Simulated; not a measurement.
Al4BrN4: single-point calculation

- system: Al4BrN4 (slab, 9 atoms in the cell)
- method: DFT, LDA, dispersion d3bjatm, plane waves, PAW, PAW set soft_1, spin-polarised

Figures and captions count atoms from 1; the log counts them from 0 in places.

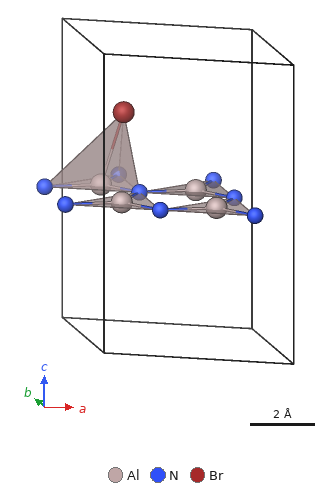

*The structure as given in the input (polyhedral view of the cell of the calculation, with the vacuum cut short, seen slightly off an axis; polyhedra are completed across the faces of the cell).*

Input file:
```yaml
crystal:
  lattice:
    - [6.2421699915, 1.0e-10, 0.0]
    - [-3.1210849958, 5.4058777873, 0.0]
    - [0.0, 0.0, 15.5]
  atoms:
    - { symbol: Al, position: [0.1666666667, 0.3333333333, 0.2580645161] }
    - { symbol: Al, position: [0.1666666667, 0.8333333333, 0.2580645161] }
    - { symbol: Al, position: [0.6666666667, 0.3333333333, 0.2580645161] }
    - { symbol: Al, position: [0.6666666667, 0.8333333333, 0.2580645161] }
    - { symbol: "N", position: [0.3333333333, 0.1666666667, 0.2580645161] }
    - { symbol: "N", position: [0.3333333333, 0.6666666667, 0.2580645161] }
    - { symbol: "N", position: [0.8333333333, 0.1666666667, 0.2580645161] }
    - { symbol: "N", position: [0.8333333333, 0.6666666667, 0.2580645161] }
    - { symbol: Br, position: [0.25, 0.6666666667, 0.4207619828], spin: 1.0 }
basis:
  ecutwfc: 420
kpoints:
  mp_grid: { grid: [6, 6, 1] }
hamiltonian:
  xc: lda
  pseudopotentials: { kind: paw, paw: { folder: soft_1 } }
  dispersion: d3bjatm
scf:
  occupations: { method: gaussian, width: 0.05 }
output:
  forces: true
  eigenvalues: true
magnetization:
  spin_polarized: true
efield:
  axis: 3
  dipole_correction: true
  ramp_width: 0.04
```

Launch command:
```bash
dft run input.yaml --threads 1 --pin off --max-ram 3072MiB --backend cpu --events-out ev --progress --plain --runs-dir out
```

What the program printed:
```
Warning: [file] the record states the generating functional pbe (its physics header spells it `PBE`), which answers neither for hamiltonian.xc's functional nor for the lda family's — results may be inconsistent (PPs are generated against a specific XC)
Warning: [file] the record states the generating functional pbe (its physics header spells it `PBE`), which answers neither for hamiltonian.xc's functional nor for the lda family's — results may be inconsistent (PPs are generated against a specific XC)
Warning: [file] the record states the generating functional pbe (its physics header spells it `PBE`), which answers neither for hamiltonian.xc's functional nor for the lda family's — results may be inconsistent (PPs are generated against a specific XC)
Warning: the engine holds no damping parameters fitted to this dispersion correction and functional, so the run takes those fitted to pbe (hamiltonian.dispersion, under Limitations)
Engine: dft, x86_64-unknown-linux-gnu
Pseudopotentials: kind: paw
Pseudopotential: Al, paw, valence charge 3, recommended cutoff 420 eV (normal), [file]
Pseudopotential: N, paw, valence charge 5, recommended cutoff 420 eV (normal), [file]
Pseudopotential: Br, paw, valence charge 7, recommended cutoff 420 eV (normal), [file]
Functional definition: SPW92
  exchange = slater_x
  correlation = pw_c
Crystal: 9 atoms, lattice volume = 523.038 Å³
Basis set: ecut = 420 eV, 10251 PW (Γ)
Bands: 29, of which v1, the nominal top of the filled ones, is band 20 counted from 1 (19 counted from 0)
Symmetry: 1 space group operations
k-points: 20 of 36 (time reversal used)
Non-local potential: Al, projectors of the file, l = 0: 2, l = 1: 2, l = 2: 1
Non-local potential: N, projectors of the file, l = 0: 2, l = 1: 2, l = 2: 1
Non-local potential: Br, projectors of the file, l = 0: 2, l = 1: 2, l = 2: 2
PAW form: soft (Blöchl's): semilocal exchange-correlation on the pseudo side does not see the compensation charge
PAW frozen core: Al, regenerated for the run's functional, and the local potential with it (the file was generated under x = pbe(κ = 0.804, μ = 0.2195149727645171), c = pbe(β = 0.06672455060314922))
PAW frozen core: N, regenerated for the run's functional, and the local potential with it (the file was generated under x = pbe(κ = 0.804, μ = 0.2195149727645171), c = pbe(β = 0.06672455060314922))
PAW frozen core: Br, regenerated for the run's functional, and the local potential with it (the file was generated under x = pbe(κ = 0.804, μ = 0.2195149727645171), c = pbe(β = 0.06672455060314922))
PAW one-centre angular grid: Al, 110 points (default); XC on 64 Gauss nodes
PAW one-centre angular grid: N, 110 points (default); XC on 64 Gauss nodes
PAW one-centre angular grid: Br, 110 points (default); XC on 64 Gauss nodes
Initial density: superposition of atomic densities (neutral atoms: chi_scale 0, normalization atom)
Starting moments: Σ|m| = 1 μB on 1 of 9 sites
Initial wavefunctions: pseudopotential atomic-orbital guess
Functional: x = slater, c = lda
SCF iter   1: F=—  HF=-6263.404601 eV  |F-HF|=—  |Δ(HF+E_count)|=         —  Δρ=4.19e-2 (↑4.19e-2 ↓4.13e-2)  dr2=5.02e1  dr2_m=1.28e-1  M=1.000 μB ∫|m|=1.036 μB  β_m=0.30  ethr=3.10e-3  p=-0.000 e·Å  D=-5.36e-7 V/Å  ΔV_dip=0.00 eV  dr2_dipole=3.90e-2  V_vac-E_F(+/−)=8.09/8.09 eV  ⟨swp⟩=9.2  Hψ=7022  notcnv=0  defer=5
efield: sawtooth ramp at fractional position 0.8194 (placed from the atoms, in the widest stretch of the axis that holds none; the zero of the levels goes with the place), width 0.0400; the density the first Hamiltonian is built on has a dipole p = -0.000 e·Å; the dipole correction subtracts the counter field D = -5.36e-7 V/Å, which shifts the + side's vacuum level by +0.00 eV against the − side's; the planar-averaged density in the ramp window peaks in size at 1.9e-6 e/Å³
preconditioner: auto → Resta (q_TF=auto, 1.770 Å⁻¹)  ε∞=1.7  [insulator: Δε(μ)=0.483 eV  Ē_g=10.537 eV  σ=0.050 eV  W_gap=1.00  n_scr=50 (ndim 8)  ℏωp=9.0 eV  f_vac=0.601  D(μ)=0.00/eV (n_scr^D=0)  ε∞_Penn≈1.7  vacuum switching on, ρ_ref=8.1e-3 e/Å³]
spin=Collinear: Resta preconditioning applied to the charge; magnetization (m = ρ↑ − ρ↓) channel mixes plain (no charge-response kernel on spin).
SCF iter   2: F=—  HF=-6250.000868 eV  |F-HF|=—  |Δ(HF+E_count)|=    1.34e1  Δρ=1.52e-2 (↑1.27e-2 ↓1.52e-2)  dr2=4.47e0  dr2_m=1.73e-1  M=1.000 μB ∫|m|=1.030 μB  β_m=0.30  ethr=3.10e-3  p=0.080 e·Å  D=2.75e-2 V/Å  ΔV_dip=-0.43 eV  dr2_dipole=1.24e-1  V_vac-E_F(+/−)=6.77/7.20 eV  ⟨swp⟩=3.9  Hψ=3411  notcnv=0  defer=84  κ⁻¹=1.0e0(r=1)
SCF iter   3: F=—  HF=-6248.842056 eV  |F-HF|=—  |Δ(HF+E_count)|=    1.16e0  Δρ=9.95e-3 (↑8.65e-3 ↓9.95e-3)  dr2=1.03e0  dr2_m=7.55e-2  M=1.000 μB ∫|m|=1.030 μB  β_m=0.30  ethr=3.10e-3  p=-0.129 e·Å  D=-4.45e-2 V/Å  ΔV_dip=0.69 eV  dr2_dipole=6.84e-3  V_vac-E_F(+/−)=6.72/6.03 eV  ⟨swp⟩=3.2  Hψ=2553  notcnv=0  defer=86  κ⁻¹=3.8e-2(r=2)
SCF iter   4: F=—  HF=-6248.570339 eV  |F-HF|=—  |Δ(HF+E_count)|=   2.72e-1  Δρ=6.42e-3 (↑5.00e-3 ↓6.42e-3)  dr2=3.17e-1  dr2_m=4.51e-2  M=1.000 μB ∫|m|=1.033 μB  β_m=0.30  ethr=2.64e-3  p=-0.197 e·Å  D=-6.82e-2 V/Å  ΔV_dip=1.06 eV  dr2_dipole=2.61e-3  V_vac-E_F(+/−)=6.54/5.49 eV  ⟨swp⟩=2.0  Hψ=1580  notcnv=0  defer=91  κ⁻¹=5.6e-3(r=3)
SCF iter   5: F=—  HF=-6248.471490 eV  |F-HF|=—  |Δ(HF+E_count)|=   9.88e-2  Δρ=2.40e-3 (↑2.40e-3 ↓2.38e-3)  dr2=9.90e-3  dr2_m=2.52e-2  M=1.000 μB ∫|m|=1.036 μB  β_m=0.30  ethr=8.14e-4  p=-0.279 e·Å  D=-9.65e-2 V/Å  ΔV_dip=1.50 eV  dr2_dipole=2.72e-4  V_vac-E_F(+/−)=6.47/4.97 eV  ⟨swp⟩=4.4  Hψ=2320  notcnv=0  defer=100  κ⁻¹=2.0e-4(r=4)
SCF iter   6: F=—  HF=-6248.480029 eV  |F-HF|=—  |Δ(HF+E_count)|=   8.54e-3  Δρ=1.94e-3 (↑1.84e-3 ↓1.94e-3)  dr2=2.74e-3  dr2_m=1.67e-2  M=1.000 μB ∫|m|=1.039 μB  β_m=1.20  ethr=2.54e-5  p=-0.274 e·Å  D=-9.47e-2 V/Å  ΔV_dip=1.47 eV  dr2_dipole=4.20e-4  V_vac-E_F(+/−)=6.45/4.98 eV  ⟨swp⟩=2.7  Hψ=1863  notcnv=0  defer=102
Mixer restart at iter 6: flushing history
spin-set hold released at iteration 6 (site moments contracting): the magnetisation degrees of freedom join the quasi-Newton model from the next iteration; the mixer history was flushed
SCF iter   7: F=—  HF=-6248.489436 eV  |F-HF|=—  |Δ(HF+E_count)|=   9.41e-3  Δρ=3.46e-4 (↑2.79e-4 ↓3.46e-4)  dr2=2.37e-3  dr2_m=1.07e-4  M=1.000 μB ∫|m|=1.049 μB  β_m=1.20  ethr=7.02e-6  p=-0.284 e·Å  D=-9.81e-2 V/Å  ΔV_dip=1.52 eV  dr2_dipole=3.70e-4  V_vac-E_F(+/−)=6.47/4.95 eV  ⟨swp⟩=2.4  Hψ=2231  notcnv=0  defer=97  κ⁻¹=1.0e0(r=1)
density mixer auto → broyden: gapped, with many states about μ (density of states about μ 0.47 of a free-electron gas's, 50 screened modes)
SCF iter   8: F=—  HF=-6248.490032 eV  |F-HF|=—  |Δ(HF+E_count)|=   5.96e-4  Δρ=1.97e-4 (↑1.97e-4 ↓1.91e-4)  dr2=4.84e-4  dr2_m=2.58e-5  M=1.000 μB ∫|m|=1.050 μB  β_m=1.20  ethr=6.07e-6  p=-0.293 e·Å  D=-1.01e-1 V/Å  ΔV_dip=1.57 eV  dr2_dipole=6.11e-7  V_vac-E_F(+/−)=6.49/4.92 eV  ⟨swp⟩=2.0  Hψ=1454  notcnv=0  defer=94  κ⁻¹=1.5e-1(r=2)
SCF iter   9: F=—  HF=-6248.490573 eV  |F-HF|=—  |Δ(HF+E_count)|=   5.41e-4  Δρ=1.19e-4 (↑1.16e-4 ↓1.19e-4)  dr2=2.05e-4  dr2_m=1.50e-7  M=1.000 μB ∫|m|=1.051 μB  β_m=1.20  ethr=1.24e-6  p=-0.293 e·Å  D=-1.01e-1 V/Å  ΔV_dip=1.57 eV  dr2_dipole=1.42e-6  V_vac-E_F(+/−)=6.49/4.92 eV  ⟨swp⟩=2.5  Hψ=1552  notcnv=0  defer=94  κ⁻¹=5.5e-3(r=3)
SCF iter  10: F=—  HF=-6248.491068 eV  |F-HF|=—  |Δ(HF+E_count)|=   4.95e-4  Δρ=4.53e-5 (↑3.91e-5 ↓4.53e-5)  dr2=3.26e-5  dr2_m=9.71e-7  M=1.000 μB ∫|m|=1.051 μB  β_m=1.20  ethr=5.27e-7  p=-0.295 e·Å  D=-1.02e-1 V/Å  ΔV_dip=1.58 eV  dr2_dipole=2.38e-6  V_vac-E_F(+/−)=6.49/4.91 eV  ⟨swp⟩=2.0  Hψ=1734  notcnv=0  defer=94  κ⁻¹=1.1e-3(r=4)
SCF iter  11: F=—  HF=-6248.491134 eV  |F-HF|=—  |Δ(HF+E_count)|=   6.67e-5  Δρ=1.43e-5 (↑1.26e-5 ↓1.43e-5)  dr2=3.83e-6  dr2_m=3.01e-8  M=1.000 μB ∫|m|=1.052 μB  β_m=1.20  ethr=8.37e-8  p=-0.296 e·Å  D=-1.03e-1 V/Å  ΔV_dip=1.59 eV  dr2_dipole=1.44e-8  V_vac-E_F(+/−)=6.49/4.90 eV  ⟨swp⟩=2.0  Hψ=1737  notcnv=0  defer=94  κ⁻¹=1.1e-4(r=5)
SCF iter  12: F=—  HF=-6248.491136 eV  |F-HF|=—  |Δ(HF+E_count)|=   2.15e-6  Δρ=6.17e-6 (↑6.17e-6 ↓6.00e-6)  dr2=8.33e-7  dr2_m=1.18e-8  M=1.000 μB ∫|m|=1.052 μB  β_m=1.20  ethr=9.83e-9  p=-0.296 e·Å  D=-1.03e-1 V/Å  ΔV_dip=1.59 eV  dr2_dipole=1.37e-8  V_vac-E_F(+/−)=6.49/4.90 eV  ⟨swp⟩=1.3  Hψ=1294  notcnv=0  defer=94  κ⁻¹=3.6e-5(r=6)
SCF iter  13: F=—  HF=-6248.491137 eV  |F-HF|=—  |Δ(HF+E_count)|=   2.06e-7  Δρ=1.58e-6 (↑1.50e-6 ↓1.58e-6)  dr2=6.01e-8  dr2_m=1.26e-9  M=1.000 μB ∫|m|=1.052 μB  β_m=1.20  ethr=2.56e-10  p=-0.296 e·Å  D=-1.03e-1 V/Å  ΔV_dip=1.59 eV  dr2_dipole=5.29e-9  V_vac-E_F(+/−)=6.49/4.90 eV  ⟨swp⟩=18.5  Hψ=8619  notcnv=0  κ⁻¹=3.7e-6(r=7)
iter 14 did not close the SCF: its close was put off for the exchange–correlation potential of the local minority spin (scf_convergence_deferred on its scf_iter line)
SCF iter  14: F=-6248.491137 eV  HF=-6248.491137 eV  |F-HF|=2.99e-8  |Δ(HF+E_count)|=   4.77e-9  Δρ=8.18e-7 (↑8.18e-7 ↓7.45e-7)  dr2=1.05e-8  dr2_m=2.25e-10  M=1.000 μB ∫|m|=1.052 μB  β_m=1.20  ethr=1.54e-10  p=-0.296 e·Å  D=-1.03e-1 V/Å  ΔV_dip=1.59 eV  dr2_dipole=5.01e-11  V_vac-E_F(+/−)=6.49/4.90 eV  ⟨swp⟩=3.6  Hψ=3143  notcnv=0  κ⁻¹=6.1e-7(r=8)
SCF iter  15: F=-6248.491136 eV  HF=-6248.491136 eV  |F-HF|=9.27e-9  |Δ(HF+E_count)|=   4.67e-7  Δρ=3.47e-7 (↑3.47e-7 ↓3.40e-7)  dr2=1.42e-9  dr2_m=1.68e-11  M=1.000 μB ∫|m|=1.052 μB  ethr=2.70e-11  p=-0.296 e·Å  D=-1.03e-1 V/Å  ΔV_dip=1.59 eV  dr2_dipole=4.10e-12  V_vac-E_F(+/−)=6.49/4.90 eV  ⟨swp⟩=4.2  Hψ=3972  notcnv=0
SCF 1 converged in 15 iterations: F = -6248.491136 eV  dr2 = 1.42e-9
  greatest PAW one-centre occupation: 0.917 electrons in one spin orbital (limit 2), on the Br atom at site 8 (counted from 0), in its partial waves of l = 0
```

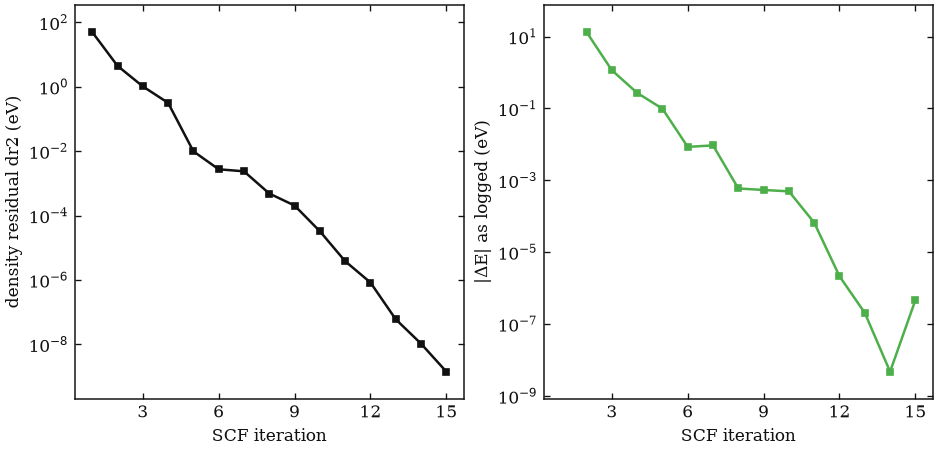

*Convergence of the self-consistent field: density residual dr2 and size of the energy change against the SCF iteration.*

The residual falls at every step.

```
this state was not tested for a lower state beside it, because the mixer in use, unlike msr1, does not test its closes by its own steps (another_mixer; see scf.mixing.algorithm and scf.lower_state_search)
SCF converged after 15 iterations
Magnetization: 1.0000 μB (20.0000 up, 19.0000 down)
Absolute magnetization: 1.0446 μB (∫|ρ↑−ρ↓|, with the PAW one-centre terms)
Spin contamination: 0.0018 ħ² per cell (⟨S²⟩ above its minimum at these occupations)
Per-site moments (μB) at R_I (Å): [(-2.0627986295351296e-5, 0.743308195464205), (-0.00042162083242080963, 0.7433081954642052), (5.421965163479294e-5, 0.7433081954642052), (0.0005255527876068041, 0.7433081954642053), (0.003657045696456681, 0.743308195464205), (0.2853829763063058, 0.7433081954642052), (0.004523783572243838, 0.7433081954642052), (0.006381073426862383, 0.7433081954642053), (0.3724898607146434, 1.0621468480098915)]
Free energy (F): -6248.491136 eV
Harris-Foulkes:  -6248.491136 eV  (|F-HF|=9.27e-9)
Internal energy: -6248.491136 eV  (E = F + TS)
E sigma→0 (E₀):  -6248.491136 eV
Fermi energy:    -3.158767 eV
Dipole field:    D = -0.102573 V/Å  (p = -0.296485 e·Å, saw-weighted, corrected)
Work function:   Φ+ = 6.4912 eV   Φ− = 4.9013 eV
Levels:          The Fermi level and band energies are counted from a zero that moves with the ramp; work functions are not
--- Per-component energies (eV) ---
  E_band       = -333.003837
  E_kinetic    = 741.544197
  E_local      = -7686.072856  (includes V_loc(G=0)·N_el)
  E_nonlocal   = 242.069174
  E_hartree    = 3502.328565
  E_xc         = -577.191623
  E_vxc        = -523.848752  (∫ρ·V_xc dr)
  E_paw        = -4484.741086  (= ΣΔE_a)
  E_vpaw       = -108.152168  (= ΣTr[D̂ρ^β])
  E_aug_tail   = 0.003339  (compensation charges beyond the density's cutoff)
  E_efield     = 0.015206  (sawtooth field / dipole correction)
  E_vefield    = -3.202947  (∫n·V_field dr)
  E_ewald      = 2013.773029
  E_disp       = -0.968634  (pairwise vdW)
  E_core_change = 0.749554  (= ΣΔE_core)
  E_smearing   = -0.000000  (= −TS)
  E_closure    = -0.000000  (closes the sum)
  Σ components = -6248.491136   (vs F -6248.491136, Δ=0.00e0)
--- Forces (eV/Å), atoms counted from 1 ---
  atom   1  Al    -0.01915443    -0.99062278     0.64909141
  atom   2  Al    -0.86215978     0.43669807     1.04595699
  atom   3  Al    -0.00716771     0.03692194     0.28036476
  atom   4  Al     0.93177394     0.50302351     0.41936600
  atom   5  N     -0.00970544     0.11632954    -0.37011522
  atom   6  N      0.20411971    -0.02384980    -0.81434360
  atom   7  N     -0.05806415    -0.06825734    -0.33145258
  atom   8  N     -0.22143948    -0.03931830    -0.43405109
  atom   9  Br     0.04180290     0.02907549    -0.44525090
  max |Σ_I F_I| component: 4.34e-4 eV/Å
--- Band table (eV; the first three rows and the last of 40) ---
  k-point 0 ↑: bands = ["-18.0142", "-16.8323", "-16.3271", "-15.7803", "-15.7579", "-9.0542", "-9.0436", "-8.5719", "-7.1223", "-5.6313", "-5.6278", "-5.2775", "-5.2153", "-4.7325", "-4.5934", "-4.5854", "-4.5293", "-3.9444", "-3.9108", "-3.5690", "-0.5196", "1.4694", "1.5300", "1.6043", "1.7068", "2.1088", "2.2969", "2.3731", "2.5321"]
  k-point 1 ↑: bands = ["-17.9789", "-16.8140", "-16.3530", "-15.8434", "-15.7837", "-8.9352", "-8.8371", "-8.3953", "-7.0895", "-5.8976", "-5.7157", "-5.3314", "-5.3102", "-4.9681", "-4.7745", "-4.6466", "-4.4770", "-4.0599", "-3.8731", "-3.5484", "-0.2682", "1.5084", "1.6142", "1.7388", "1.8859", "2.2031", "2.5209", "2.6455", "2.6930"]
  k-point 2 ↑: bands = ["-17.9025", "-16.7477", "-16.4487", "-15.9936", "-15.7983", "-8.6506", "-8.3295", "-7.9003", "-7.0161", "-6.4977", "-6.1174", "-5.7840", "-5.3933", "-5.3351", "-4.8577", "-4.7643", "-4.4232", "-4.2156", "-3.8563", "-3.5288", "0.3079", "1.4704", "1.7998", "1.9248", "2.1923", "2.4453", "3.0042", "3.1455", "3.2397"]
  k-point 19 ↓: bands = ["-17.4378", "-16.5802", "-16.3092", "-15.9436", "-15.7781", "-8.3106", "-7.8791", "-7.3300", "-6.7692", "-6.4862", "-6.3725", "-6.3589", "-5.4070", "-5.2023", "-4.8117", "-4.6197", "-4.4271", "-4.1312", "-3.7526", "-2.7747", "1.0183", "1.0629", "2.0444", "2.0878", "2.3223", "2.7164", "3.4199", "3.4800", "3.5768"]
```

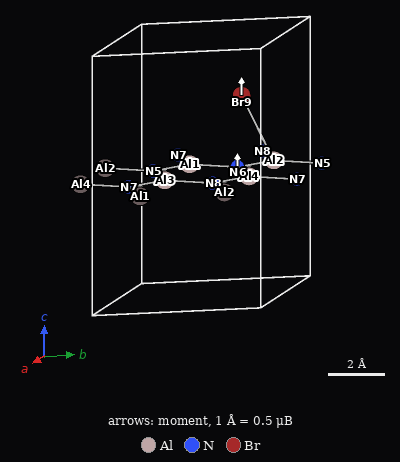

*Magnetic moments of the sites as white arrows (ball-and-stick view of the cell of the calculation, with the vacuum cut short, seen slightly off an axis; neighbours outside the cell are drawn fainter; atoms are numbered from 1 in the order of the input); small moments hardly show. The run is collinear, so the axis drawn is arbitrary.*

Site moments: Br9 (0.37 μB); N6 (0.29 μB). They are counted near the atoms and needn't add up to the moment of the cell.

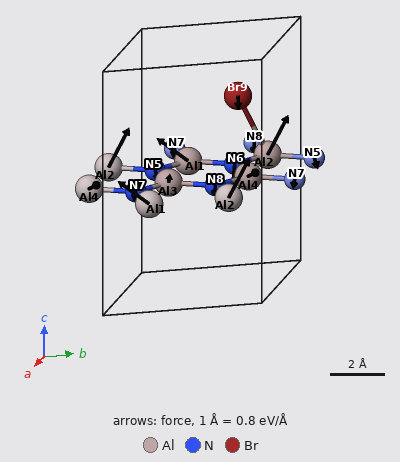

*Forces on the atoms as black arrows (ball-and-stick view of the cell of the calculation, with the vacuum cut short, seen slightly off an axis; neighbours outside the cell are drawn fainter; atoms are numbered from 1 in the order of the input).*

The largest act on Al2 (1.42 eV/Å); Al1 (1.18 eV/Å); Al4 (1.14 eV/Å); N6 (0.84 eV/Å), among others. The geometry is not a stationary point of this energy.

Summary:

| quantity | value |
| --- | --- |
| outcome | converged |
| electrons treated | 39 |
| free energy | −6248.4911 eV |
| Fermi energy | −3.159 eV |
| gap on the k-point mesh | 0.66 eV |
| net moment of the cell | 1.00 μB |
| integrated absolute moment | 1.04 μB |
| largest force (length of the vector) | 1.424 eV/Å |
| hardware | 1 thread of Intel Xeon (Sapphire Rapids), 32 GiB of memory available, shared host |
| wall time | 61 s |
| peak memory | 0.89 GiB |

Remarks:

Settings chosen away from the usual ones: hamiltonian.dispersion set to d3bjatm (from d3bj); hamiltonian.xc set to lda (from pbe). Notes on the run: the PAW datasets were made with another functional; the state was not tested for a lower one; the dispersion correction has no parameters fitted for this combination and takes those fitted for PBE.
